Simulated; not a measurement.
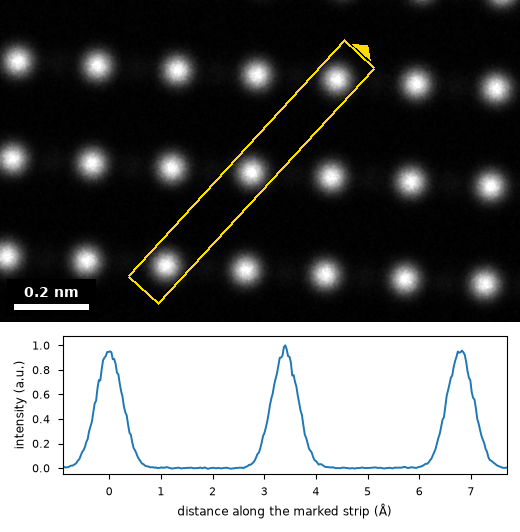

Z-contrast image of CmP (Pm-3m, No. 221) along [211]. Simulation: incoherent imaging, intensity Z^1.7 per atom, probe width 0.60 Å, thin sample. Shot noise was added. Structure: a calculation's starting geometry; the starting structure was generated, so it need not be a known form of this composition.

```cif
data_structure
_symmetry_space_group_name_H-M 'Pm-3m'
_symmetry_Int_Tables_number 221
_cell_length_a 3.7227
_cell_length_b 3.7227
_cell_length_c 3.7227
_cell_angle_alpha 90.000
_cell_angle_beta 90.000
_cell_angle_gamma 90.000
_cell_volume 51.59
loop_
_atom_site_label
_atom_site_type_symbol
_atom_site_symmetry_multiplicity
_atom_site_Wyckoff_symbol
_atom_site_fract_x
_atom_site_fract_y
_atom_site_fract_z
_atom_site_occupancy
Cm1 Cm 1 a 0.00000 0.00000 0.00000 1
P1 P 1 b 0.50000 0.50000 0.50000 1
```

The curve is the intensity along the marked strip, in the direction of its arrowhead, with zero distance at the first column. Brightness is counted from the darkest point of the image.

**Assign the peaks of the line profile.**

```
position (Å)  atoms per repeat along the beam  height (% of the highest)
         0.0                             1 Cm                        100
         3.4                             1 Cm                        100
         6.8                             1 Cm                        100
```

Time and hardware: a run of the PBE single point behind this (2 atoms in its input) took 4.3 s on 2 threads (processor not recorded). The program was a development build.
